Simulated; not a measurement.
## WH3Cl4O: nudged elastic band

WH3Cl4O, multiplicity 2, computed with UKS PBE/def2-SVP.

One setting was made poor on purpose. It belongs to a series of runs on one base structure; here: band between the two ends. Figures and captions count atoms from 1; the log counts them from 0 in places.

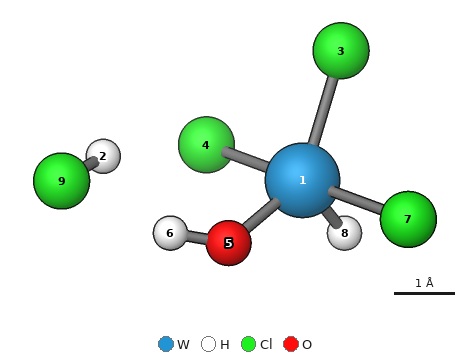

Figure 1. The input geometry (ball-and-stick view, seen at a tilt; atoms are numbered from 1 in the order of the input). Sticks mark near contacts. Bond lengths as drawn: Cl–H 1.34 Å, Cl–W 2.29 to 2.41 Å, H–O 1.01 Å, H–W 1.69 Å and O–W 1.83 Å.

Results in brief

- outcome: converged
- highest image above the start: 0.152 eV
- highest image above the end: 0.048 eV
- hardware: 4 threads of Arm Neoverse V2, 24 GiB of memory available, shared host
- wall time: 7.6 min (CPU time 29 min)
- peak memory: 0.29 GiB

Remarks

A deliberately poor setting: straight start. Whether the highest image is a saddle point, and of what order, was not checked.

Input
```yaml
crystal:
  periodic: [false, false, false]
  atoms:
    - { symbol: W, position_ang: [0.145152, -0.502916, -0.318387] }
    - { symbol: H, position_ang: [-0.421951, 1.616089, 2.309058] }
    - { symbol: Cl, position_ang: [2.410317, -0.747245, -0.138879] }
    - { symbol: Cl, position_ang: [0.411105, 1.79705, 0.349699] }
    - { symbol: O, position_ang: [-1.319037, -0.641533, 0.771415] }
    - { symbol: H, position_ang: [-1.466813, -0.265451, 1.695827] }
    - { symbol: Cl, position_ang: [-0.089768, -2.577825, -1.319688] }
    - { symbol: H, position_ang: [-0.356209, 0.16073, -1.790542] }
    - { symbol: Cl, position_ang: [-1.139897, 1.034803, 3.275197] }
magnetization:
  spin_polarized: true
  initial_magnetization: 1
basis:
  gaussian: { orbitals: def2-SVP }
hamiltonian:
  xc: pbe
neb:
  order_check: false
  images: 7
  f_tol: 0.03
  max_iterations: 54
  initial_path: linear
  final_atoms:
    - { symbol: W, position_ang: [-0.12899544, -0.11038619, -0.38671266] }
    - { symbol: H, position_ang: [0.44330539, 0.19091475, 2.76249214] }
    - { symbol: Cl, position_ang: [1.87638508, -0.04764741, 0.81176276] }
    - { symbol: Cl, position_ang: [0.30767239, 2.07533182, -1.05191766] }
    - { symbol: O, position_ang: [-1.74884897, 0.03709393, 0.4575293] }
    - { symbol: H, position_ang: [-1.79761803, 0.13779909, 1.44903521] }
    - { symbol: Cl, position_ang: [0.15433448, -2.41257566, -0.5608922] }
    - { symbol: H, position_ang: [-0.23915209, -0.28976476, -2.0634154] }
    - { symbol: Cl, position_ang: [-0.69418381, 0.29293643, 3.41581852] }
```

Launch command:
```bash
dft run input.yaml --threads 4 --pin off --max-ram 5120MiB --backend cpu --events-out ev --progress --plain --runs-dir out
```

The program's output
```
Engine: dft, aarch64-unknown-linux-gnu
Functional definition: PBE
  parameter kappa = 0.804
  parameter beta = 0.06672455060314922
  exchange = pbe_x(kappa = kappa, mu = beta*pi^2/3)
  correlation = pbe_c(beta = beta)
1404 factors; their error is unknown
mean field evaluation 1: about -53972.3840 eV, gradient 3.9e1 eV
mean field evaluation 2: about -53844.0608 eV, gradient 1.6e2 eV
mean field evaluation 4: about -53976.9206 eV, gradient 1.6e1 eV
mean field evaluation 8: about -53978.2413 eV, gradient 2.2e-1 eV
mean field evaluation 16: about -53978.1583 eV, gradient 1.3e-3 eV
mean field evaluation 32: about -53977.9565 eV, gradient 1.4e0 eV
mean field -53978.15827320 eV, -1983.6607288303 hartree, gradient 2.4e-5 eV, S^2 0.754375; 4 other end points of the search recorded, 0 dependent functions left out
the calculation of the forces begins
reference -53978.15833738 eV, -1983.6607311887 hartree; 47, 46 occupied and 86, 87 virtual orbitals, 1404 factors
1404 factors; their error is unknown
mean field evaluation 64: about -53977.7192 eV, gradient 1.6e0 eV
mean field -53978.05462773 eV, -1983.6569199294 hartree, gradient 2.3e-5 eV, S^2 0.754334; 2 other end points of the search recorded, 0 dependent functions left out
[... from here on the field's lines of each further geometry are left out, up to the last ...]
NEB iter   1: max|band force component| = 1.617e0 eV/Å  barrier→ = 0.4713 eV  barrier← = 0.3676 eV  Δτ_max = 0.1978 Å  (737 SCF iters)
NEB iter   2: max|band force component| = 5.270e-1 eV/Å  barrier→ = 0.2168 eV  barrier← = 0.1131 eV  Δτ_max = 0.1974 Å  (291 SCF iters)
NEB iter   3: max|band force component| = 3.247e-1 eV/Å  barrier→ = 0.1601 eV  barrier← = 0.0564 eV  CI = image 5  Δτ_max = 0.2000 Å  (292 SCF iters)
NEB iter   4: max|band force component| = 1.848e0 eV/Å  barrier→ = 0.4512 eV  barrier← = 0.3476 eV  CI = image 7  Δτ_max = 0.1014 Å  (277 SCF iters)
NEB iter   5: max|band force component| = 7.872e-1 eV/Å  barrier→ = 0.1867 eV  barrier← = 0.0830 eV  CI = image 7  Δτ_max = 0.2000 Å  (270 SCF iters)
NEB iter   6: max|band force component| = 2.222e-1 eV/Å  barrier→ = 0.1539 eV  barrier← = 0.0503 eV  CI = image 5  Δτ_max = 0.1500 Å  (268 SCF iters)
NEB iter   7: max|band force component| = 1.477e-1 eV/Å  barrier→ = 0.1539 eV  barrier← = 0.0502 eV  CI = image 5  Δτ_max = 0.0429 Å  (265 SCF iters)
NEB iter   8: max|band force component| = 1.037e-1 eV/Å  barrier→ = 0.1534 eV  barrier← = 0.0498 eV  CI = image 5  Δτ_max = 0.0945 Å  (266 SCF iters)
NEB iter   9: max|band force component| = 1.409e-1 eV/Å  barrier→ = 0.1528 eV  barrier← = 0.0491 eV  CI = image 5  Δτ_max = 0.0461 Å  (265 SCF iters)
NEB iter  10: max|band force component| = 8.819e-2 eV/Å  barrier→ = 0.1526 eV  barrier← = 0.0489 eV  CI = image 5  Δτ_max = 0.0470 Å  (267 SCF iters)
NEB iter  11: max|band force component| = 7.258e-2 eV/Å  barrier→ = 0.1523 eV  barrier← = 0.0487 eV  CI = image 5  Δτ_max = 0.0470 Å  (263 SCF iters)
NEB iter  12: max|band force component| = 6.288e-2 eV/Å  barrier→ = 0.1526 eV  barrier← = 0.0489 eV  CI = image 5  Δτ_max = 0.0319 Å  (260 SCF iters)
NEB iter  13: max|band force component| = 3.842e-2 eV/Å  barrier→ = 0.1520 eV  barrier← = 0.0484 eV  CI = image 5  Δτ_max = 0.0249 Å  (262 SCF iters)
NEB iter  14: max|band force component| = 8.898e-2 eV/Å  barrier→ = 0.1519 eV  barrier← = 0.0483 eV  CI = image 5  Δτ_max = 0.0124 Å  (268 SCF iters)
NEB iter  15: max|band force component| = 4.272e-2 eV/Å  barrier→ = 0.1518 eV  barrier← = 0.0482 eV  CI = image 5  Δτ_max = 0.0189 Å  (260 SCF iters)
the calculation of the forces begins
reference -53978.05156200 eV, -1983.6568072659 hartree; 47, 46 occupied and 86, 87 virtual orbitals, 1404 factors
1404 factors; their error is unknown
mean field evaluation 1312: about -53978.0064 eV, gradient 1.4e-1 eV
mean field -53978.00652231 eV, -1983.6551520878 hartree, gradient 1.7e-5 eV, S^2 0.754248; 5 other end points of the search recorded, 0 dependent functions left out
the calculation of the forces begins
reference -53978.00658828 eV, -1983.6551545122 hartree; 47, 46 occupied and 86, 87 virtual orbitals, 1404 factors
NEB iter  16: max|band force component| = 1.597e-2 eV/Å  barrier→ = 0.1518 eV  barrier← = 0.0481 eV  CI = image 5  Δτ_max = 0.0000 Å  (857 SCF iters)
```

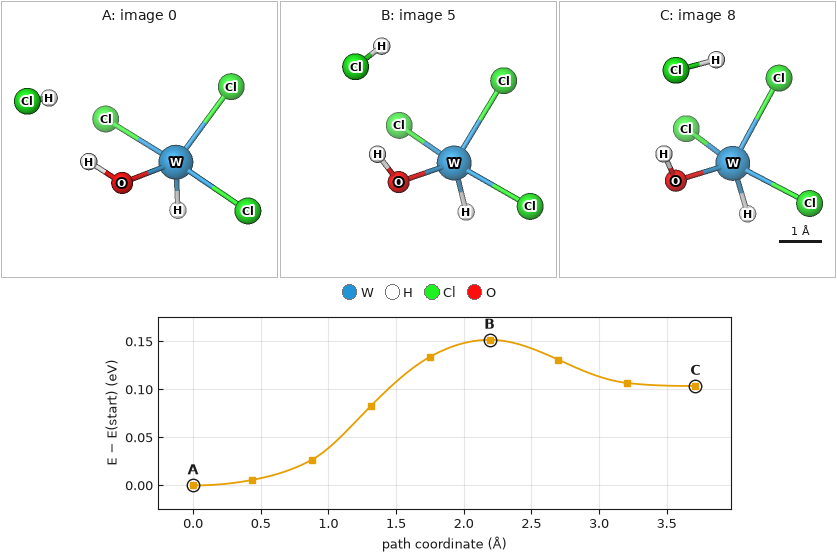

Figure 2. Images of the last band (counted from 0; ball-and-stick, seen at a tilt) above the energy along the path; the line is a cubic interpolation that uses the forces. The highest image is number 5, 0.152 eV above the start and 0.048 eV above the end (the climbing image); the end lies 0.104 eV above the start. The path is 3.71 Å long. The band converged in 16 iterations.

```
Total energy: -53978.00658828 eV, -1983.6551545122 hartree
Atom 0 at    -0.206871    -0.082592    -0.450255 Å, force    -0.005872    -0.000163    -0.001333 eV/Å
Atom 1 at     0.626397     0.496293     2.938011 Å, force     0.006346     0.004226    -0.004478 eV/Å
Atom 2 at     2.016045    -0.404529     0.091493 Å, force     0.002153    -0.001548     0.002459 eV/Å
Atom 3 at     0.139481     2.209222    -0.129208 Å, force    -0.000532    -0.001598     0.000404 eV/Å
Atom 4 at    -1.634543    -0.312881     0.680252 Å, force     0.000275    -0.000817    -0.002687 eV/Å
Atom 5 at    -1.550140    -0.303302     1.671867 Å, force    -0.000985    -0.000343    -0.000015 eV/Å
Atom 6 at    -0.184634    -2.136544    -1.543626 Å, force     0.000612     0.001740    -0.000110 eV/Å
Atom 7 at    -0.653003     0.449064    -1.993153 Å, force     0.001383     0.000726     0.001494 eV/Å
Atom 8 at    -0.379834    -0.041030     3.568321 Å, force    -0.003382    -0.002223     0.004267 eV/Å
Dipole moment:    -0.123272     0.055402     0.600341 e Å
this run last wrote the band of iteration 16 to [file]
```

The last band as extended XYZ (Å, eV, eV/Å)
```
9
Properties=species:S:1:pos:R:3:forces:R:3 image=0 energy=-53978.15827
W     0.1452   -0.5029   -0.3184   -0.0161  -0.0051  -0.0152
H    -0.4220    1.6161    2.3091   -0.0139  -0.0070   0.0127
Cl    2.4103   -0.7472   -0.1389    0.0007  -0.0107  -0.0045
Cl    0.4111    1.7971    0.3497   -0.0028   0.0030   0.0060
O    -1.3190   -0.6415    0.7714    0.0027   0.0066   0.0177
H    -1.4668   -0.2655    1.6958   -0.0006  -0.0054  -0.0177
Cl   -0.0898   -2.5778   -1.3197    0.0106   0.0124   0.0092
H    -0.3562    0.1607   -1.7905    0.0038  -0.0014   0.0097
Cl   -1.1399    1.0348    3.2752    0.0154   0.0076  -0.0179
9
Properties=species:S:1:pos:R:3:forces:R:3 image=1 energy=-53978.15253
W     0.0665   -0.4337   -0.3406    0.0097   0.0023  -0.0053
H    -0.2639    1.4935    2.3639   -0.0129  -0.0014   0.0107
Cl    2.3168   -0.6856   -0.0300   -0.0004  -0.0019  -0.0098
Cl    0.3057    1.8672    0.3147    0.0078  -0.0054   0.0073
O    -1.4260   -0.5935    0.7107    0.0047  -0.0047   0.0180
H    -1.5124   -0.2958    1.6679    0.0043  -0.0065  -0.0057
Cl   -0.0950   -2.5060   -1.3602   -0.0058  -0.0004  -0.0044
H    -0.3661    0.2191   -1.8392   -0.0018   0.0023   0.0051
Cl   -0.8528    0.8084    3.3464   -0.0056   0.0157  -0.0159
9
Properties=species:S:1:pos:R:3:forces:R:3 image=2 energy=-53978.13163
W    -0.0120   -0.3535   -0.3591    0.0050  -0.0110   0.0033
H    -0.0742    1.3566    2.4576   -0.0279   0.0190  -0.0374
Cl    2.2196   -0.6207    0.0619    0.0093  -0.0159  -0.0224
Cl    0.2304    1.9394    0.2766    0.0067  -0.0110   0.0423
O    -1.5325   -0.5286    0.6554    0.0172  -0.0140   0.0055
H    -1.5740   -0.3198    1.6331    0.0078  -0.0059   0.0096
Cl   -0.1135   -2.4287   -1.3865   -0.0091   0.0024  -0.0120
H    -0.3809    0.2708   -1.8870    0.0002   0.0149   0.0160
Cl   -0.5900    0.5583    3.3817   -0.0091   0.0214  -0.0049
9
Properties=species:S:1:pos:R:3:forces:R:3 image=3 energy=-53978.07518
W    -0.0807   -0.2647   -0.3979   -0.0001  -0.0186   0.0066
H     0.1459    1.1632    2.6776   -0.0467   0.0588  -0.0594
Cl    2.1433   -0.5578    0.0813    0.0161  -0.0258  -0.0277
Cl    0.2065    2.0238    0.1373    0.0081  -0.0175   0.0838
O    -1.5907   -0.4473    0.6332    0.0160  -0.0230   0.0003
H    -1.5973   -0.3182    1.6210   -0.0012  -0.0136   0.0046
Cl   -0.1309   -2.3463   -1.4276   -0.0157  -0.0018  -0.0152
H    -0.4472    0.3096   -1.9465    0.0091   0.0220   0.0208
Cl   -0.4760    0.3112    3.4554    0.0144   0.0194  -0.0137
9
Properties=species:S:1:pos:R:3:forces:R:3 image=4 energy=-53978.02402
W    -0.1429   -0.1751   -0.4334    0.0108  -0.0099   0.0035
H     0.3853    0.8817    2.8698   -0.0355   0.0423  -0.0130
Cl    2.0814   -0.4876    0.0735    0.0035  -0.0187  -0.0221
Cl    0.1834    2.1154   -0.0178    0.0061  -0.0081   0.0367
O    -1.6143   -0.3755    0.6472   -0.0037  -0.0146  -0.0051
H    -1.5828   -0.3141    1.6396    0.0073  -0.0058   0.0007
Cl   -0.1591   -2.2480   -1.4887   -0.0096   0.0001  -0.0087
H    -0.5462    0.3724   -1.9824    0.0058   0.0103   0.0096
Cl   -0.4319    0.1046    3.5259    0.0152   0.0046  -0.0017
9
Properties=species:S:1:pos:R:3:forces:R:3 image=5 energy=-53978.00652
W    -0.2069   -0.0826   -0.4503   -0.0059  -0.0002  -0.0013
H     0.6264    0.4963    2.9380    0.0063   0.0042  -0.0045
Cl    2.0160   -0.4045    0.0915    0.0022  -0.0015   0.0025
Cl    0.1395    2.2092   -0.1292   -0.0005  -0.0016   0.0004
O    -1.6345   -0.3129    0.6803    0.0003  -0.0008  -0.0027
H    -1.5501   -0.3033    1.6719   -0.0010  -0.0003   0.0000
Cl   -0.1846   -2.1365   -1.5436    0.0006   0.0017  -0.0001
H    -0.6530    0.4491   -1.9932    0.0014   0.0007   0.0015
Cl   -0.3798   -0.0410    3.5683   -0.0034  -0.0022   0.0043
9
Properties=species:S:1:pos:R:3:forces:R:3 image=6 energy=-53978.02727
W    -0.2810    0.0028   -0.4196   -0.0009   0.0040   0.0046
H     0.8237    0.0758    2.7585    0.0195  -0.0417  -0.0274
Cl    1.9236   -0.3371    0.2357   -0.0126   0.0104   0.0310
Cl    0.0897    2.2888   -0.1590   -0.0074   0.0096  -0.0144
O    -1.6896   -0.2691    0.7234   -0.0102   0.0049   0.0027
H    -1.5549   -0.2960    1.7107   -0.0062   0.0068  -0.0008
Cl   -0.1796   -2.0121   -1.5759    0.0125   0.0020   0.0084
H    -0.7362    0.5337   -1.9601    0.0004  -0.0048  -0.0010
Cl   -0.2226   -0.1131    3.5199    0.0049   0.0089  -0.0032
9
Properties=species:S:1:pos:R:3:forces:R:3 image=7 energy=-53978.05150
W    -0.3313    0.1012   -0.3790    0.0047   0.0014   0.0016
H     0.9144   -0.2879    2.5655    0.0060  -0.0090  -0.0111
Cl    1.8785   -0.2175    0.3100   -0.0002   0.0043   0.0055
Cl    0.0461    2.3914   -0.2306   -0.0018   0.0046  -0.0052
O    -1.7278   -0.1535    0.7802   -0.0144   0.0028  -0.0009
H    -1.5627   -0.2552    1.7588    0.0066   0.0030   0.0028
Cl   -0.1836   -1.9370   -1.4880    0.0025  -0.0018   0.0057
H    -0.8027    0.5714   -1.9326    0.0004  -0.0014  -0.0014
Cl   -0.0579   -0.3393    3.4493   -0.0038  -0.0038   0.0031
9
Properties=species:S:1:pos:R:3:forces:R:3 image=8 energy=-53978.05463
W    -0.3606    0.2108   -0.3533    0.0020  -0.0006  -0.0001
H     0.9744   -0.5463    2.4716    0.0012   0.0003  -0.0008
Cl    1.8771   -0.0508    0.2681   -0.0023  -0.0001  -0.0002
Cl   -0.0032    2.5090   -0.3263   -0.0003   0.0006   0.0000
O    -1.7178   -0.0043    0.8592    0.0008  -0.0003  -0.0017
H    -1.5191   -0.2468    1.8064    0.0000  -0.0004   0.0023
Cl   -0.2302   -1.8829   -1.3584   -0.0006   0.0002  -0.0002
H    -0.8838    0.6042   -1.9112    0.0005  -0.0001   0.0007
Cl    0.0360   -0.7192    3.3775   -0.0013   0.0003   0.0000
```
